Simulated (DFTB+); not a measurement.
Energy and gradient calculation, with input and output: C2H3Al

C2H3Al, SMILES [CH]1=[CH][AlH]1, computed with GFN1-xTB, R-SCC, dispersion built in (DFTB+ 25.1).

The geometry comes from this level: GFN2-xTB.

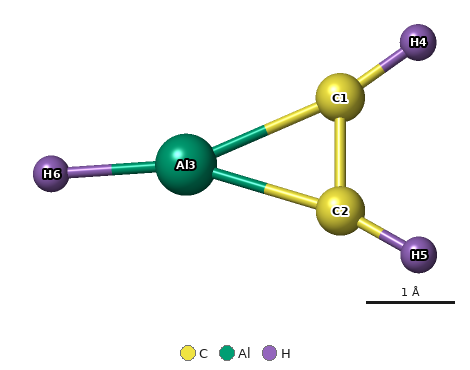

Figure 1. The input geometry (ball-and-stick view, seen at a tilt; atoms are numbered from 1 in the order of the input). Sticks mark near contacts.

### Input file (dftb_in.hsd)
```
# GFN1-XTB energy and gradient
Geometry = xyzFormat {
  <<< "mol.xyz"
}

Hamiltonian = xTB {
  Method = "GFN1-xTB"
  MaxSCCIterations = 100
  Mixer = Anderson {
    MixingParameter = 0.02
  }
}

Analysis {
  PrintForces = Yes
}

Options {
  WriteResultsTag = Yes
}

InputVersion = 25.1
```

### File mol.xyz
```
6

C     -0.663740    -0.508690    -0.307960
C      0.491990     0.161440    -0.729370
Al     0.194860     0.385930     1.151810
H     -1.316290    -1.085430    -0.966510
H      0.852390     0.170710    -1.759560
H      0.440790     0.876050     2.611600
```

Command:
```bash
dftb+ > dftb.out
```

### What the program printed
```
|  DFTB+ development version (commit: a23bfb2)

Reading input file 'dftb_in.hsd'
Parser version: 14

--------------------------------------------------------------------------------

Processed input in HSD format written to 'dftb_pin.hsd'

Starting initialization...
--------------------------------------------------------------------------------
OpenMP threads:              1
Chosen random seed:          523006252
Current stacksize:           unlimited
Mode:                        Static calculation
Self consistent charges:     Yes
SCC-tolerance:                 0.100000E-04
Max. scc iterations:                    100
Shell resolved Hubbard:      Yes
Spin polarisation:           No
Nr. of up electrons:             7.000000
Nr. of down electrons:           7.000000
Periodic boundaries:         No
Electronic solver:           Relatively robust
Mixer:                       Anderson mixer
Mixing parameter:                  0.020000
Nr. of chrg. vectors to mix:              4
Max. SCC-cycles:                        100
tblite library version:      0.3.0
-> parametrization:          GFN1-xTB
-> repulsion:                Yes
-> dispersion:               Yes
-> halogen bonding:          Yes
-> electrostatics:           Yes
   -> isotropic:             Yes
   -> anisotropic:           No
   -> third-order:           Yes
Electronic temperature:              0.950045E-03 H      0.258520E-01 eV
Initial charges:             Set automatically (system chrg:   0.000E+00)
Included shells:             C:  s, p
                            Al:  s, p, d
                             H:  s, s2
Extra options:
                             Mulliken analysis
                             Force calculation
Force type                   original

--------------------------------------------------------------------------------

***  Geometry step: 0

 iSCC Total electronic   Diff electronic      SCC error
    1   -0.70105477E+01    0.00000000E+00    0.11945448E+01
    2   -0.70123040E+01   -0.70105477E+01    0.11787864E+01
    3   -0.69264925E+01   -0.17563185E-02    0.52450563E+00
    4   -0.69974755E+01    0.85811476E-01    0.39817189E+00
    5   -0.69332020E+01   -0.70982991E-01    0.49301468E+00
    6   -0.70491488E+01    0.64273501E-01    0.68958306E-01
    7   -0.70497395E+01   -0.11594677E+00    0.57438650E-01
    8   -0.70484766E+01   -0.59073013E-03    0.56466700E-01
    9   -0.70499972E+01    0.12629635E-02    0.93566955E-02
   10   -0.70500301E+01   -0.15206517E-02    0.31378363E-02
   11   -0.70500305E+01   -0.32918809E-04    0.27356203E-02
   12   -0.70500305E+01   -0.34218645E-06    0.22289448E-02
   13   -0.70500302E+01   -0.54508720E-07    0.21752834E-02
   14   -0.70500300E+01    0.30547212E-06    0.27065867E-02
   15   -0.70500306E+01    0.18766597E-06    0.18817000E-02
   16   -0.70500306E+01   -0.53704782E-06    0.17116805E-02
   17   -0.70500308E+01   -0.45744760E-07    0.11163806E-02
   18   -0.70500308E+01   -0.20590415E-06    0.11818274E-02
   19   -0.70500308E+01    0.21430338E-07    0.12949767E-02
   20   -0.70500309E+01    0.28463006E-07    0.91602231E-03
   21   -0.70500309E+01   -0.89317083E-07    0.88306753E-03
   22   -0.70500309E+01    0.84335650E-09    0.47166277E-03
   23   -0.70500309E+01   -0.58581975E-07    0.48107922E-03
   24   -0.70500309E+01    0.36655212E-09    0.56999682E-03
   25   -0.70500309E+01   -0.50179985E-08    0.54802095E-03
   26   -0.70500309E+01   -0.19043460E-08    0.47947456E-03
   27   -0.70500309E+01    0.68042283E-08    0.40709855E-03
   28   -0.70500309E+01   -0.17479351E-08    0.40036207E-03
   29   -0.70500309E+01   -0.68644379E-09    0.29606281E-03
   30   -0.70500309E+01   -0.10239956E-07    0.26491896E-03
   31   -0.70500309E+01    0.42328629E-09    0.27687781E-03
   32   -0.70500309E+01    0.43383697E-08    0.26003114E-03
   33   -0.70500309E+01   -0.18776074E-08    0.23602023E-03
   34   -0.70500309E+01   -0.48000093E-09    0.20322300E-03
   35   -0.70500309E+01   -0.41718593E-08    0.19253424E-03
   36   -0.70500309E+01    0.13425439E-09    0.14681097E-03
   37   -0.70500309E+01    0.18152857E-08    0.14147203E-03
   38   -0.70500309E+01   -0.12063541E-08    0.13825679E-03
   39   -0.70500309E+01   -0.55936678E-09    0.10387852E-03
   40   -0.70500309E+01   -0.27513103E-09    0.97652666E-04
   41   -0.70500309E+01    0.25085711E-10    0.11286687E-03
   42   -0.70500309E+01    0.76220807E-10    0.12802869E-03
   43   -0.70500309E+01   -0.58026295E-09    0.13594678E-03
   44   -0.70500309E+01   -0.25283065E-09    0.10013380E-03
   45   -0.70500309E+01    0.26077984E-09    0.98403746E-04
   46   -0.70500309E+01    0.53255178E-11    0.81194216E-04
   47   -0.70500309E+01   -0.19674751E-09    0.83346769E-04
   48   -0.70500309E+01   -0.11442935E-09    0.82873354E-04
   49   -0.70500309E+01   -0.22748026E-10    0.51613952E-04
   50   -0.70500309E+01    0.99130482E-10    0.45877839E-04
   51   -0.70500309E+01    0.33208991E-11    0.52587275E-04
   52   -0.70500309E+01   -0.77327478E-10    0.49816338E-04
   53   -0.70500309E+01   -0.19421798E-10    0.41738595E-04
   54   -0.70500309E+01    0.37225334E-10    0.42179175E-04
   55   -0.70500309E+01   -0.34996894E-10    0.41742450E-04
   56   -0.70500309E+01   -0.21342039E-10    0.33336070E-04
   57   -0.70500309E+01   -0.37892356E-10    0.30751752E-04
   58   -0.70500309E+01   -0.41504578E-11    0.23197809E-04
   59   -0.70500309E+01    0.16763479E-10    0.21261255E-04
   60   -0.70500309E+01   -0.24933833E-10    0.26039969E-04
   61   -0.70500309E+01   -0.19503510E-10    0.23377820E-04
   62   -0.70500309E+01    0.42659209E-11    0.22231989E-04
   63   -0.70500309E+01    0.14068746E-11    0.19211495E-04
   64   -0.70500309E+01    0.18450130E-10    0.19207912E-04
   65   -0.70500309E+01   -0.10817125E-10    0.22159840E-04
   66   -0.70500309E+01   -0.13239188E-10    0.14838218E-04
   67   -0.70500309E+01   -0.47073456E-13    0.13352549E-04
   68   -0.70500309E+01    0.44408921E-13    0.13096986E-04
   69   -0.70500309E+01    0.42330583E-11    0.12599331E-04
   70   -0.70500309E+01   -0.31246117E-11    0.96669788E-05

Total Energy:                       -6.9630322200 H         -189.4737 eV
Extrapolated to 0K:                 -6.9630322200 H         -189.4737 eV
Total Mermin free energy:           -6.9630322200 H         -189.4737 eV
Force related energy:               -6.9630322200 H         -189.4737 eV

--------------------------------------------------------------------------------
--------------------------------------------------------------------------------
SCC                                    +       0.05 ( 93.8%)       0.10 ( 97.2%)
--------------------------------------------------------------------------------
Missing                                +       0.00 (  6.2%)       0.00 (  2.8%)
Total                                  =       0.05 (100.0%)       0.11 (100.0%)
--------------------------------------------------------------------------------
```

### File detailed.out
```
Fermi distribution function

Calculation with static geometry

********************************************************************************
 iSCC Total electronic   Diff electronic      SCC error
   70   -0.70500309E+01   -0.31246117E-11    0.96669788E-05
********************************************************************************

 Total charge:    -0.00000000

 Atomic gross charges (e)
 Atom           Charge
    1      -0.15840522
    2      -0.15934063
    3       0.34920525
    4       0.01669002
    5       0.01658928
    6      -0.06473870

Nr. of electrons (up):     14.00000000
Atom populations (up)
 Atom       Population
    1       4.15840522
    2       4.15934063
    3       2.65079475
    4       0.98330998
    5       0.98341072
    6       1.06473870

l-shell populations (up)
 Atom Sh.   l       Population
    1   1   0       1.12409001
    1   2   1       3.03431521
    2   1   0       1.12510992
    2   2   1       3.03423071
    3   1   0       1.30100713
    3   2   1       1.10018747
    3   3   2       0.24960014
    4   1   0       0.96944963
    4   2   0       0.01386034
    5   1   0       0.96946255
    5   2   0       0.01394818
    6   1   0       1.06340629
    6   2   0       0.00133241

Orbital populations (up)
 Atom Sh.   l   m       Population  Label
    1   1   0   0       1.12409001  s
    1   2   1  -1       0.90973858  p_y
    1   2   1   0       1.16139756  p_z
    1   2   1   1       0.96317906  p_x
    2   1   0   0       1.12510992  s
    2   2   1  -1       0.97223701  p_y
    2   2   1   0       1.04276710  p_z
    2   2   1   1       1.01922660  p_x
    3   1   0   0       1.30100713  s
    3   2   1  -1       0.24485007  p_y
    3   2   1   0       0.51064862  p_z
    3   2   1   1       0.34468878  p_x
    3   3   2  -2       0.07438556  d_xy
    3   3   2  -1       0.06996017  d_yz
    3   3   2   0       0.07436595  d_z2
    3   3   2   1       0.01404600  d_xz
    3   3   2   2       0.01684247  d_x2-y2
    4   1   0   0       0.96944963  s
    4   2   0   0       0.01386034  s2
    5   1   0   0       0.96946255  s
    5   2   0   0       0.01394818  s2
    6   1   0   0       1.06340629  s
    6   2   0   0       0.00133241  s2

Fermi level:                        -0.3106962093 H           -8.4545 eV
Band energy:                        -6.7796869259 H         -184.4847 eV
TS:                                  0.0000000000 H            0.0000 eV
Band free energy (E-TS):            -6.7796869259 H         -184.4847 eV
Extrapolated E(0K):                 -6.7796869259 H         -184.4847 eV
Input / Output electrons (q):     14.0000000000     14.0000000000

Energy H0:                          -7.0565967389 H         -192.0198 eV
Energy SCC:                          0.0065658077 H            0.1787 eV
Total Electronic energy:            -7.0500309312 H         -191.8411 eV
Repulsive energy:                    0.0882833171 H            2.4023 eV
Halogen correction energy:           0.0000000000 H            0.0000 eV
Total energy:                       -6.9630322200 H         -189.4737 eV
Extrapolated to 0:                  -6.9630322200 H         -189.4737 eV
Total Mermin free energy:           -6.9630322200 H         -189.4737 eV
Force related energy:               -6.9630322200 H         -189.4737 eV

Non-constrained calculation

SCC converged

Total Forces
    1     -0.004200354411      0.000327884081      0.013547426345
    2      0.007638475295      0.007154034995      0.009422930808
    3     -0.000545410550     -0.001105374244     -0.003245208028
    4     -0.000401708853     -0.001782141561     -0.006590398588
    5     -0.001446137533     -0.002366840620     -0.006313786388
    6     -0.001044863947     -0.002227562651     -0.006820964149

Maximal derivative component:        0.135474E-01 au

Dipole moment:    0.15398926    0.31303851    0.93808220 au
Dipole moment:    0.39140170    0.79566459    2.38436732 Debye
```

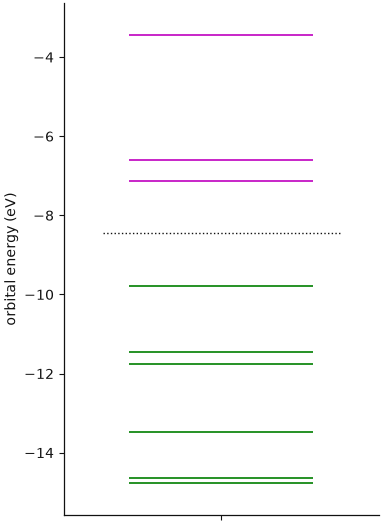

Figure 2. Orbital energies near the frontier; the dotted line parts filled from empty levels, and levels within 0.02 eV of each other stand side by side. Highest filled −9.78 eV, lowest empty −7.13 eV, 2.65 eV apart.

### Key numbers

| quantity | value |
| --- | --- |
| outcome | converged |
| Mermin free energy | −6.963032 hartree |
| basis functions | 23 |
| largest force | 0.730 eV/Å |
| HOMO | −9.78 eV |
| LUMO | −7.13 eV |
| dipole moment | 2.54 D |
| hardware | 1 thread of AMD EPYC (Zen 3), 192 GiB of memory available, shared host |
| peak memory | 0.073 GiB |

### Notes

Settings chosen away from the usual ones: mixer_damping.

The DFTB+ run behind this (6 atoms in its input) needed 0.16 s on one thread of AMD EPYC 7R13 (Zen 3). The machine was shared with other jobs.
